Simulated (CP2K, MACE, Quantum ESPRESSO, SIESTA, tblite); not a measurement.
# Binding in h-BN/fluorographene heterobilayer (74 atoms), from plane waves to learned potentials

Aim: the interaction energy between the parts of h-BN/fluorographene heterobilayer (74 atoms) at a plane-wave level, and what other programs and methods make of it.

The results are calculated values.

**1. The cell**

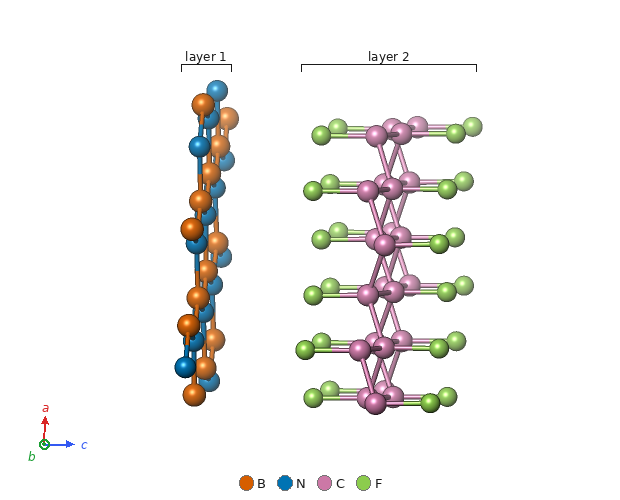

The cell (boron orange, nitrogen blue, carbon pink, fluorine green).

The cell holds 74 atoms (13 B, 13 N, 24 C and 24 F), with edges of 9.02, 9.02 and 22.15 Å. Recipe: 13 cells of h-BN (a = 2.504 Å, strained -0.12 %) and 12 cells of fluorographene (a = 2.6 Å, +0.12 %) on one hexagonal cell, twist 16.10 deg; facing planes 2.91 Å apart; 16 Å of vacuum; displaced by a Gaussian of 0.01 Å. Regions: layer 1, 26 atoms; layer 2, 48 atoms.

**2. The reference input**

Quantum ESPRESSO 7.5: Kohn-Sham DFT, PBE+D3(BJ), PseudoDojo 0.4.1 standard norm-conserving pseudopotentials, plane waves. Its input, pw.in, for the unchanged cell:

```
&control
  calculation = 'scf'
  pseudo_dir = './pseudo'
  outdir = './tmp'
  disk_io = 'none'
  tprnfor = .true.
/
&system
  ibrav = 0
  nat = 74
  ntyp = 4
  ecutwfc = 90
  ecutrho = 360
  nosym = .true.
  occupations = 'smearing'
  smearing = 'fd'
  degauss = 0.003675
  vdw_corr = 'dft-d3'
  dftd3_version = 4
  dftd3_threebody = .false.
/
&electrons
  conv_thr = 3.7e-07
  electron_maxstep = 100
  mixing_beta = 0.2
  mixing_mode = 'local-TF'
  diagonalization = 'david'
/
ATOMIC_SPECIES
B 10.810 B.upf
N 14.007 N.upf
C 12.011 C.upf
F 18.998 F.upf
CELL_PARAMETERS angstrom
9.01750 0.00000 0.00000
-4.50875 7.80938 0.00000
0.00000 0.00000 22.15000
ATOMIC_POSITIONS crystal
B 0.25813 0.89916 0.36088
N 0.20190 0.71869 0.36073
B 0.33484 0.66657 0.36129
N 0.28232 0.48672 0.36123
[... 68 atom lines left out ...]
F 0.34726 0.17920 0.49289
F 0.34773 0.01284 0.63860
K_POINTS gamma
```

```console
$ OMP_NUM_THREADS=1 mpirun -np 4 pw.x -in pw.in > output.txt
```

It took 9.2 min on 4 MPI ranks of Arm Neoverse V1, shared host; peak memory 2.9 GiB; 37 min of CPU time.

It converged with an r.m.s. force component of 0.40 eV/Å.

**3. The levels**

Every level solves the same cells as single points, and levels with atom-centred bases add cells with ghost atoms. CPU time is summed over a level's finished runs, on a host shared with the other runs, so it is rough; the force column is the median over cells of the r.m.s. difference of force components from the reference.

```
                        level                      basis or training data  k-points  runs finished  CPU time  peak memory (GiB)  force difference (meV/Å)
               QE, PBE+D3(BJ)                      plane waves, 90/360 Ry         Γ         3 of 3    64 min                2.9                 reference
 CP2K double zeta, PBE+D3(BJ)  DZVP-MOLOPT-SR, GTH-PBE potentials, 600 Ry         Γ         5 of 5         -                  -                       162
CP2K double zeta, RPBE+D3(BJ)  DZVP-MOLOPT-SR, GTH-PBE potentials, 600 Ry         Γ         5 of 5         -                  -                       214
              tblite GFN1-xTB  tight binding with its own dispersion term         Γ         3 of 3         -                  -                       391
            MACE MP-0b2 small          trained on PBE(+U) plane-wave data         -         3 of 3         -                  -                       378
            MACE MPA-0 medium          trained on PBE(+U) plane-wave data         -         3 of 3         -                  -                       281
```

The reference's own r.m.s. force component runs from 362 to 460 meV/Å over these cells.

**4. Interaction energy**

Whole cell less its two parts, each frozen at its place in the whole and solved in the same cell at the same level, so that each level's energy zero cancels. The face is 70.42 Å²; the nearest atoms of the two parts stand 2.91 Å apart. Counterpoise: each part solved again with the other's basis functions left in place, without its atoms.

```
                        level  interaction (eV)  per area (meV/Å²)  with counterpoise (meV/Å²)  pairwise dispersion term (meV/Å²)  the rest (meV/Å²)  net force on the upper part, outwards (eV/Å)
               QE, PBE+D3(BJ)            -0.647               -9.2                           -                              -14.4                5.2                                          0.94
 CP2K double zeta, PBE+D3(BJ)            -0.690               -9.8                        -8.7                              -14.4                4.6                                          0.47
CP2K double zeta, RPBE+D3(BJ)            -0.600               -8.5                        -7.5                              -19.6               11.1                                          0.12
              tblite GFN1-xTB            -0.440               -6.2                           -                                  -                  -                                          0.05
            MACE MP-0b2 small            -3.855              -54.7                           -                                  -                  -                                         -6.18
            MACE MPA-0 medium            -2.459              -34.9                           -                                  -                  -                                          3.61
```

The rest is the uncorrected interaction less the dispersion term. Worked for the reference: -24766.6551 eV for the whole, less -4744.5341 and -20021.4741 eV for the parts, leaves -0.6469 eV; over 70.42 Å² that is -9.2 meV/Å², or -0.15 J/m².

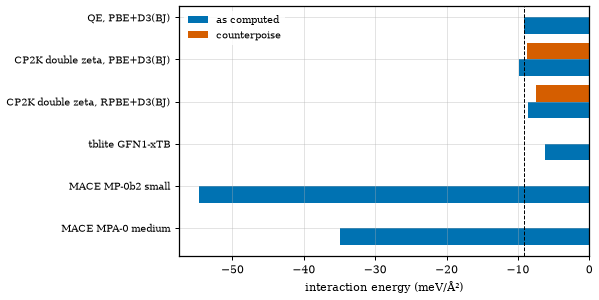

Interaction energy per area by level; the dashed line is the plane-wave reference.

**5. Gaps**

Highest filled to lowest empty Kohn-Sham level on the runs' k-points, in eV; a dash marks partly filled levels or a spacing under 0.15 eV.

| level | whole | lower part | upper part |
| --- | --- | --- | --- |
| QE, PBE+D3(BJ) | 1.74 | 5.30 | 3.11 |
| CP2K double zeta, PBE+D3(BJ) | 1.79 | 5.57 | 3.25 |
| CP2K double zeta, RPBE+D3(BJ) | 1.88 | 5.61 | 3.35 |

**6. Findings**

With plane waves (PBE+D3(BJ)) the parts bind by 9.2 meV/Å² at this geometry: the dispersion term gives -14.4 and the rest 5.2 meV/Å². The reference's net force on the upper part is 0.94 eV/Å away from the lower one, so its minimum lies at another spacing. CP2K double zeta, PBE+D3(BJ) gives -9.8 meV/Å²; counterpoise takes 1.1 off the binding and leaves -8.7, both within 1 meV/Å² of the reference.

CP2K double zeta, PBE+D3(BJ) shares the reference's dispersion term within 1 meV/Å², so agreement with it tests only the rest. The net force on the upper part has the other sign in MACE MP-0b2 small. Other functionals: CP2K double zeta, RPBE+D3(BJ) -8.5 (-7.5 with counterpoise) meV/Å², to be set against -9.8 (-8.7 with counterpoise) for PBE+D3(BJ) in the same program and basis. The learned potentials give -54.7 (MACE MP-0b2 small) and -34.9 (MACE MPA-0 medium) meV/Å². They carry no dispersion term, so the fair yardstick is the reference without it, 5.2 meV/Å². MACE MP-0b2 small and MACE MPA-0 medium lie over 10 meV/Å² from it. tblite GFN1-xTB gives -6.2 meV/Å², 0.68 times the reference. The gap of the whole cell runs from 1.74 to 1.88 eV over the DFT levels.

Caveats: The parts are frozen, so their deformation isn't counted. Without counterpoise, atom-centred bases tend to overbind, since each part borrows the other's functions; counterpoise can overcorrect a small basis. The parts also feel their periodic images across the vacuum, and no dipole correction is made. No level relaxed the geometry, so these aren't equilibrium binding energies. The reference samples only Γ, in a cell whose shortest periodic width is 8 Å. The reference isn't exact: its cutoffs and mesh weren't converged further here. The learned potentials mimic data converged in k, so the sampling error of the reference's coarse mesh counts against them here, while programs on the same mesh share it. Where levels are smeared, the DFT runs use Fermi–Dirac occupations at 580 K (0.05 eV), and energies are free energies.

[Logs are printed without paths, hosts, clocks, repeated set-up lines and the standing remarks that a program may print on its own settings, such as how far it seeks lower states.]

[Hosts, paths, dates, database ids (printed as entryN), source tags and the programs' standing remarks are cut or masked in the printed files.]
